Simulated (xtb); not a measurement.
**Frequency calculation, with input and output: C2H7BZn (part 1 of 2)**

- system: C2H7BZn
- method: GFN2-xTB (xtb 6.7.1)

The geometry was optimised with GFN2-xTB.

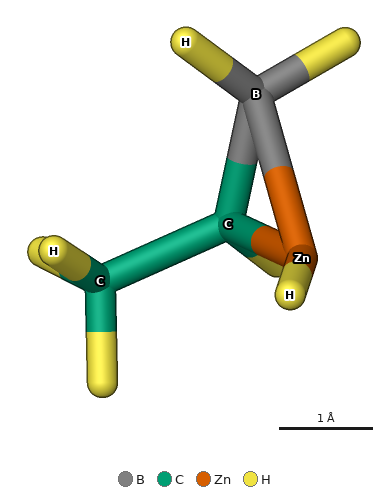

Figure 1. The structure as given in the input (stick view, seen at a tilt). Sticks mark near contacts. Bond lengths as drawn: B–C 1.51 Å, B–H 1.18 Å, B–Zn 2.32 Å, C–C 1.52 Å, C–H 1.09 Å, C–Zn 2.07 Å and H–Zn 1.54 Å.

The input (mol.xyz):
```
11

B     -0.49330     1.27987    -0.53083
C     -0.52039     0.12294     0.43585
C      0.74743    -0.46506     1.03320
Zn    -0.63663    -0.88232    -1.37244
H     -1.46789     1.90828    -0.72836
H      0.52234     1.58255    -1.05887
H     -1.36045     0.01493     1.11768
H      0.60893    -1.48922     1.38993
H      1.05670     0.13495     1.89144
H      1.57111    -0.45323     0.31346
H     -0.02784    -1.75370    -2.49104
```

File detailed.inp:
```
$chrg 0
$spin 0
$hess
   step=0.02
$end
```

Launch command:
```bash
xtb --hess --gfn 2 --input detailed.inp --parallel 1 -- mol.xyz > out.txt 2> xtb.err
```

The program's output:
```
* xtb version 6.7.1
   ID    Z sym.   atoms
    1    5 B      1
    2    6 C      2, 3
    3   30 Zn     4
    4    1 H      5-11

           -------------------------------------------------
          |                Calculation Setup                |
           -------------------------------------------------

          program call               : xtb --hess --gfn 2 --input detailed.inp --parallel 1 -- mol.xyz
          coordinate file            : mol.xyz
          omp threads                :                     1

           -------------------------------------------------
          |                 G F N 2 - x T B                 |
           -------------------------------------------------

      * Hamiltonian:
        H0-scaling (s, p, d)           1.850000    2.230000    2.230000
        zeta-weighting                 0.500000
      * Dispersion:
        s8                             2.700000
        a1                             0.520000
        a2                             5.000000
        s9                             5.000000
      * Repulsion:
        kExp                           1.500000    1.000000
        rExp                           1.000000
      * Coulomb:
        alpha                          2.000000
        third order                    shell-resolved
        anisotropic                    true
        a3                             3.000000
        a5                             4.000000
        cn-shift                       1.200000
        cn-exp                         4.000000
        max-rad                        5.000000

          ...................................................
          :                      SETUP                      :
          :.................................................:
          :  # basis functions                  23          :
          :  # atomic orbitals                  23          :
          :  # shells                           15          :
          :  # electrons                        20          :
          :  max. iterations                   250          :
          :  Hamiltonian                  GFN2-xTB          :
          :  restarted?                      false          :
          :  GBSA solvation                  false          :
          :  PC potential                    false          :
          :  electronic temp.          300.0000000     K    :
          :  accuracy                    1.0000000          :
          :  -> integral cutoff          0.2500000E+02      :
          :  -> integral neglect         0.1000000E-07      :
          :  -> SCF convergence          0.1000000E-05 Eh   :
          :  -> wf. convergence          0.1000000E-03 e    :
          :  Broyden damping             0.4000000          :
          :  net charge                          0          :
          :  unpaired electrons                  0          :
          ...................................................

 iter      E             dE          RMSdq      gap      omega  full diag
   1     -9.3251180 -0.932512E+01  0.114E+01    3.65       0.0  T
   2     -9.5123540 -0.187236E+00  0.762E+00    3.58       1.0  T
   3     -9.6475908 -0.135237E+00  0.515E+00    4.15       1.0  T
   4     -9.6886277 -0.410369E-01  0.252E+00    4.11       1.0  T
   5     -9.7122435 -0.236158E-01  0.131E+00    4.52       1.0  T
   6     -9.7205648 -0.832136E-02  0.583E-01    4.45       1.0  T
   7     -9.7212842 -0.719391E-03  0.213E-01    4.46       1.0  T
   8     -9.7214863 -0.202056E-03  0.472E-02    4.48       1.0  T
   9     -9.7214969 -0.106658E-04  0.119E-02    4.48       2.5  T
  10     -9.7214973 -0.326679E-06  0.404E-03    4.48       7.5  T
  11     -9.7214973  0.100971E-07  0.255E-03    4.48      11.8  T
  12     -9.7214973 -0.159568E-07  0.602E-04    4.48      50.0  T
  13     -9.7214973 -0.135656E-08  0.150E-04    4.48     200.9  T

   *** convergence criteria satisfied after 13 iterations ***

         #    Occupation            Energy/Eh            Energy/eV
      -------------------------------------------------------------
         1        2.0000           -0.6037764             -16.4296
       ...           ...                  ...                  ...
         4        2.0000           -0.4937839             -13.4365
         5        2.0000           -0.4770271             -12.9806
         6        2.0000           -0.4700096             -12.7896
         7        2.0000           -0.4525923             -12.3157
         8        2.0000           -0.4074111             -11.0862
         9        2.0000           -0.4025551             -10.9541
        10        2.0000           -0.3671886              -9.9917 (HOMO)
        11                         -0.2024369              -5.5086 (LUMO)
        12                         -0.1981064              -5.3907
        13                         -0.0299495              -0.8150
        14                          0.0037233               0.1013
        15                          0.1224853               3.3330
       ...                                ...                  ...
        23                          0.7983196              21.7234
      -------------------------------------------------------------
                  HL-Gap            0.1647517 Eh            4.4831 eV
             Fermi-level           -0.2848128 Eh           -7.7501 eV

 SCC (total)                   0 d,  0 h,  0 min,  0.004 sec
 SCC setup                      ...        0 min,  0.000 sec (  1.882%)
 Dispersion                     ...        0 min,  0.000 sec (  1.017%)
 classical contributions        ...        0 min,  0.000 sec (  0.404%)
 integral evaluation            ...        0 min,  0.001 sec ( 13.665%)
 iterations                     ...        0 min,  0.002 sec ( 53.292%)
 molecular gradient             ...        0 min,  0.001 sec ( 27.984%)
 printout                       ...        0 min,  0.000 sec (  1.588%)

         :::::::::::::::::::::::::::::::::::::::::::::::::::::
         ::                     SUMMARY                     ::
         :::::::::::::::::::::::::::::::::::::::::::::::::::::
         :: total energy              -9.593993446126 Eh    ::
         :: gradient norm              0.000029428742 Eh/a0 ::
         :: HOMO-LUMO gap              4.483123192757 eV    ::
         ::.................................................::
         :: SCC energy                -9.721491825391 Eh    ::
         :: -> isotropic ES            0.057260137896 Eh    ::
         :: -> anisotropic ES          0.006303168503 Eh    ::
         :: -> anisotropic XC          0.005264843304 Eh    ::
         :: -> dispersion             -0.005799660642 Eh    ::
         :: repulsion energy           0.127498379265 Eh    ::
         :: add. restraining           0.000000000000 Eh    ::
         :: total charge              -0.000000000000 e     ::
         :::::::::::::::::::::::::::::::::::::::::::::::::::::

           -------------------------------------------------
          |                Numerical Hessian                |
           -------------------------------------------------
step length          :   0.02000
SCC accuracy         :   0.30000
Hessian scale factor :   1.00000
frozen atoms in %    :   0.00000    0
RMS gradient         :   0.00003
estimated CPU  time      0.00 min

writing file <hessian>.

 projected vibrational frequencies (cm⁻¹)
eigval :       -0.00    -0.00    -0.00     0.00     0.00     0.00
eigval :      102.99   145.88   184.83   276.27   290.20   351.65
eigval :      379.38   497.40   806.29   815.61   896.75   928.67
eigval :     1037.35  1079.08  1132.87  1216.88  1354.02  1408.30
eigval :     1479.70  1504.39  1510.97  2499.87  2578.41  2947.99
eigval :     2949.33  2981.71  2996.17
           -------------------------------------------------
          |                Property Printout                |
           -------------------------------------------------

    * Orbital Energies and Occupations

         #    Occupation            Energy/Eh            Energy/eV
      -------------------------------------------------------------
         1        2.0000           -0.6037753             -16.4296
         2        2.0000           -0.5539495             -15.0737
         3        2.0000           -0.5102720             -13.8852
         4        2.0000           -0.4937836             -13.4365
         5        2.0000           -0.4770271             -12.9806
         6        2.0000           -0.4700098             -12.7896
         7        2.0000           -0.4525920             -12.3157
         8        2.0000           -0.4074115             -11.0862
         9        2.0000           -0.4025563             -10.9541
        10        2.0000           -0.3671888              -9.9917 (HOMO)
        11                         -0.2024378              -5.5086 (LUMO)
        12                         -0.1981074              -5.3908
        13                         -0.0299500              -0.8150
        14                          0.0037225               0.1013
        15                          0.1224860               3.3330
        16                          0.1699102               4.6235
        17                          0.2152516               5.8573
        18                          0.2174348               5.9167
        19                          0.2442441               6.6462
        20                          0.3551131               9.6631
        21                          0.4226862              11.5019
       ...                                ...                  ...
        23                          0.7983188              21.7234
      -------------------------------------------------------------
                  HL-Gap            0.1647510 Eh            4.4831 eV
             Fermi-level           -0.2848133 Eh           -7.7502 eV

     #   Z          covCN         q      C6AA      α(0)
     1   5 B        3.466     0.180    18.567     7.170
     2   6 C        3.617    -0.145    23.838     7.043
     3   6 C        3.803    -0.094    22.287     6.721
     4  30 Zn       2.433     0.254   122.169    21.591
     5   1 H        0.937    -0.110     5.918     3.803
     6   1 H        0.934    -0.115     6.113     3.866
     7   1 H        0.925     0.033     2.542     2.493
     8   1 H        0.924     0.027     2.628     2.535
     9   1 H        0.924     0.047     2.364     2.404
    10   1 H        0.924     0.036     2.508     2.476
    11   1 H        0.876    -0.113     6.058     3.853

 Mol. C6AA /au·bohr⁶  :       1477.142799
 Mol. C8AA /au·bohr⁸  :      49511.870364
 Mol. α(0) /au        :         63.957462

Wiberg/Mayer (AO) data.
largest (>0.10) Wiberg bond orders for each atom
```

Time and hardware: the xtb run behind this (11 atoms in its input) took 0.28 s of wall time on one thread of Intel Xeon at 2.7 GHz. The host was shared, so the time is rough.
